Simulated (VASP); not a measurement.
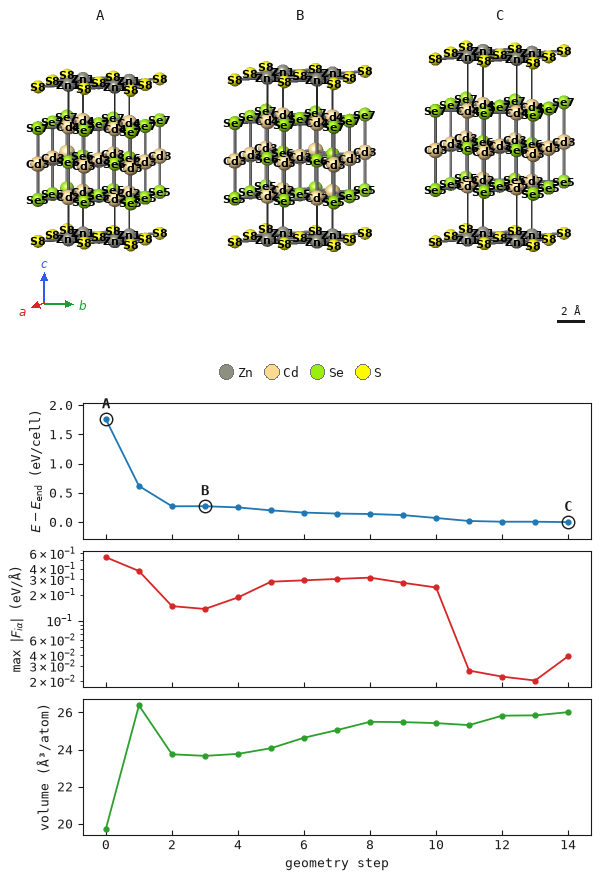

Frames of a relaxation of solid ZnCd3Se3S (a generated structure, set up in P4/mmm), marked on the history of the run. The picture is a ball-and-stick view of the cell of the calculation, seen slightly off an axis.

The run lets cell and atoms move.

Method: Kohn-Sham DFT of a periodic cell, PBE, VASP PAW PBE potentials, recommended (VASP 6.6.1).

The input:
```
SYSTEM = ZnCd3Se3S
PREC     = Normal         ! precision mode
ENCUT    = 520            ! plane-wave cutoff, eV
EDIFF    = 1E-4           ! SCF threshold, eV
ISMEAR   = 0              ! smearing method
SIGMA    = 0.15           ! smearing width, eV
LREAL    = .FALSE.        ! projectors in reciprocal space
LASPH    = .TRUE.         ! aspherical terms in the spheres
NELM     = 60             ! most SCF steps
ALGO     = Fast           ! electronic algorithm
ISIF     = 3              ! what is computed and relaxed
LWAVE    = .FALSE.        ! write WAVECAR
LCHARG   = .FALSE.        ! write CHGCAR
GGA      = PE             ! functional
IBRION   = 2              ! ionic algorithm
NSW      = 24             ! ionic steps
EDIFFG   = -0.08          ! ionic threshold
```

Command:
```bash
cat potpaw_PBE.64/Zn/POTCAR potpaw_PBE.64/Cd/POTCAR potpaw_PBE.64/Se/POTCAR potpaw_PBE.64/S/POTCAR > POTCAR
mpirun -np 1 vasp_std > vasp.out
```

Question: What happens along the run?

Answer: Over 14 geometry steps the energy falls by 1.757 eV per cell of the calculation. The largest force component goes from 0.54 to 0.039 eV/Å. Pressure: 17.11 GPa at the start and −0.11 GPa at the end. The largest moves relative to the cell, 0.34 Å, are those of Cd2 and Cd4. Cd2 goes along +c. By element the largest moves are Cd 0.34 Å, Se 0.21 Å. Zn and S stay in place. Cell: a = b 3.665 → 3.870 Å (+5.6 %), c 11.752 → 13.892 Å (+18.2 %). Volume +31.8 %. Among the contacts that change: Cd3–Se5 2.724 → 3.008 Å, Cd2–Se6 2.690 → 2.845 Å, Cd2–Se5 2.592 → 2.742 Å, Zn1–S8 2.592 → 2.737 Å. Bond angles that change, for instance: Se7–Cd4–Se7 178.5° → 173.2°, Cd4–Se7–Cd4 178.5° → 173.2°, Cd3–Se7–Cd4 89.2° → 86.6°. The space group stays P4/mmm (No. 123). The volume changes by over a tenth within one run on a fixed set of plane waves, so the end point should be relaxed again from the new cell. From step 0 to 3: Cd atoms move most (0.02 Å), volume +19.9 %, energy −1.486 eV per cell of the calculation. From step 3 to 14: Cd atoms move most (0.36 Å), volume +10.0 %, energy −0.272 eV per cell of the calculation.

Limits of the set-up: without a dispersion correction the spacing of layers or molecules that only dispersion holds together is unreliable.

Timing: the PBE cell relaxation behind this (8 atoms in its input) needed 6.3 min of wall time on one MPI rank of AMD EPYC 7R13 (Zen 3). The host was shared with other jobs, which can slow a run.
